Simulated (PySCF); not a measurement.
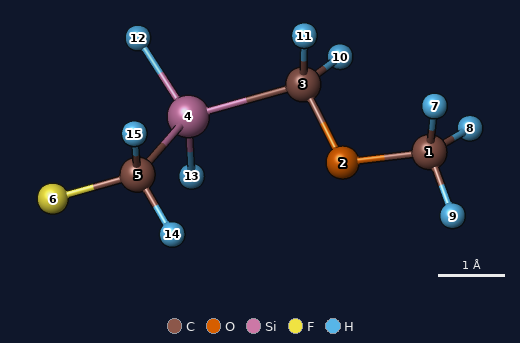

The structure as given in the input (ball-and-stick view, seen at a tilt; atoms are numbered from 1 in the order of the input). Bond lengths as drawn: C–F 1.38 Å, C–H 1.09 to 1.10 Å, C–O 1.40 to 1.41 Å, C–Si 1.91 to 1.92 Å and H–Si 1.46 to 1.47 Å.

**NMR shielding calculation of C₃H₉FOSi**

The run: NMR shielding calculation of C₃H₉FOSi, SMILES COC[SiH2]CF. Method and program: GIAO wB97X-D/pcSseg-1 NMR shielding, non-relativistic, IEF-PCM benzene (PySCF 2.14.0).

The geometry comes from this level: GFN2-xTB. Figures and captions count atoms from 1; the log counts them from 0 in places.

### Input
```
{"job": {"xc": "wB97X-D", "basis": "pcSseg-1", "solvent": "benzene", "kind": "nmr", "pop": true}, "charge": 0, "multiplicity": 1}
C     -2.316674     0.803769    -0.487889
O     -1.045538     0.239238    -0.672911
C     -0.538087    -0.399099     0.482961
Si     1.154483    -1.107615    -0.039884
C      2.154913     0.359364    -0.762706
F      3.417304    -0.057581    -1.142817
H     -2.299755     1.566622     0.301311
H     -3.055570     0.038341    -0.218312
H     -2.599545     1.264452    -1.432582
H     -1.224544    -1.190530     0.812292
H     -0.465096     0.320087     1.311258
H      1.845694    -1.649013     1.136123
H      0.972911    -2.126125    -1.074120
H      1.686131     0.776822    -1.657317
H      2.308959     1.169259    -0.043598
```

The first line tells a small driver script what to run in PySCF; the rest is the geometry in Å.

Run as:
```bash
OMP_NUM_THREADS=1 python <driver script> task.json out
```

### The program's output
```
coarse grid: 12640 points
cycle   1  E = -583.9833421402  dE =  4.870e-01  |g| = 7.041e-01  |ddm| = 3.166e+00
cycle   2  E = -583.9731324557  dE =  1.021e-02  |g| = 8.050e-01  |ddm| = 8.480e-01
cycle   3  E = -584.0717855707  dE = -9.865e-02  |g| = 4.018e-02  |ddm| = 4.317e-01
cycle   4  E = -584.0721416827  dE = -3.561e-04  |g| = 1.472e-02  |ddm| = 4.815e-02
cycle   5  E = -584.0721773295  dE = -3.565e-05  |g| = 8.251e-03  |ddm| = 1.814e-02
cycle   6  E = -584.0721884694  dE = -1.114e-05  |g| = 1.181e-03  |ddm| = 6.565e-03
cycle   7  E = -584.0721888820  dE = -4.126e-07  |g| = 3.520e-04  |ddm| = 2.345e-03
final grid: 116712 points
cycle   8  E = -584.1284276460  dE = -1.531e-04  |g| = 7.551e-03  |ddm| = 3.242e-02
cycle   9  E = -584.1284286104  dE = -9.644e-07  |g| = 7.872e-03  |ddm| = 8.274e-03
cycle  10  E = -584.1284375341  dE = -8.924e-06  |g| = 6.271e-04  |ddm| = 3.799e-03
cycle  11  E = -584.1284376270  dE = -9.289e-08  |g| = 2.776e-04  |ddm| = 9.694e-04
cycle  12  E = -584.1284376450  dE = -1.802e-08  |g| = 7.628e-05  |ddm| = 3.834e-04
cycle  13  E = -584.1284376465  dE = -1.472e-09  |g| = 2.575e-05  |ddm| = 1.064e-04
cycle  14  E = -584.1284376467  dE = -1.801e-10  |g| = 1.010e-05  |ddm| = 4.957e-05
```

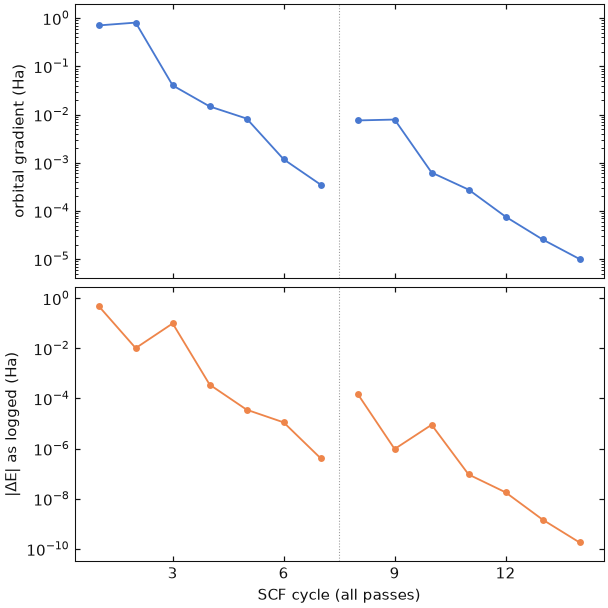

Convergence of the self-consistent field: orbital gradient and size of the energy change against the SCF cycle. The dotted line marks the change from a coarse to the final integration grid. The first 7 cycles use a coarse grid, the final grid takes over at cycle 8, and the field converges after 14 cycles in all.

```
converged SCF energy = -584.1284376467

GIAO shielding tensors (ppm)
atom      isotropic    diamagn.    paramagn.     s11        s22        s33       span
  0 C      121.573     243.693    -122.120     89.967     91.228    183.524     93.557
  1 O      337.463     400.320     -62.857    324.257    337.910    350.222     25.965
  2 C      124.671     252.887    -128.216     87.317     99.594    187.104     99.787
  3 Si     397.444     879.652    -482.208    375.411    389.422    427.499     52.089
  4 C      109.006     250.620    -141.614     57.034     81.495    188.490    131.456
  5 F      483.740     468.996      14.745    436.865    486.764    527.591     90.726
  6 H       28.562      29.739      -1.177     24.777     26.395     34.514      9.737
  7 H       28.480      28.938      -0.458     24.763     26.181     34.495      9.732
  8 H       27.932      28.860      -0.929     23.846     25.370     34.579     10.733
  9 H       28.514      31.916      -3.402     25.250     27.206     33.086      7.836
 10 H       28.569      33.122      -4.554     25.368     27.333     33.005      7.637
 11 H       27.642      28.595      -0.953     24.651     25.637     32.639      7.988
 12 H       27.545      28.908      -1.364     24.544     25.865     32.225      7.681
 13 H       26.564      31.130      -4.566     21.639     26.853     31.200      9.561
 14 H       26.737      30.769      -4.031     22.338     27.025     30.849      8.511
```

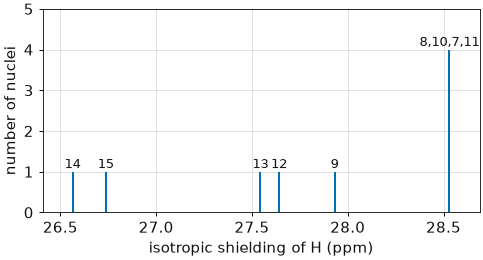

Isotropic shieldings of the hydrogen nuclei in this fixed geometry, labelled by atom number; shielding grows to the right, so chemical shift grows to the left. The least shielded is H14 (26.6 ppm), the most shielded H11 (28.6 ppm).

### Results in brief

| quantity | value |
| --- | --- |
| outcome | converged |
| total energy | −584.128438 hartree |
| HOMO | −9.50 eV |
| LUMO | 2.66 eV |
| dipole moment | 3.63 D |
| isotropic shielding, C | 109.0 to 124.7 ppm |
| isotropic shielding, O | 337.5 ppm |
| isotropic shielding, Si | 397.4 ppm |
| isotropic shielding, F | 483.7 ppm |
| isotropic shielding, H | 26.6 to 28.6 ppm |
| hardware | 1 CPU thread, shared host |
| wall time | 23 s |
| peak memory | 0.87 GiB |

Hardware: one thread of Intel Xeon at 2.8 GHz. The machine was shared with other jobs.
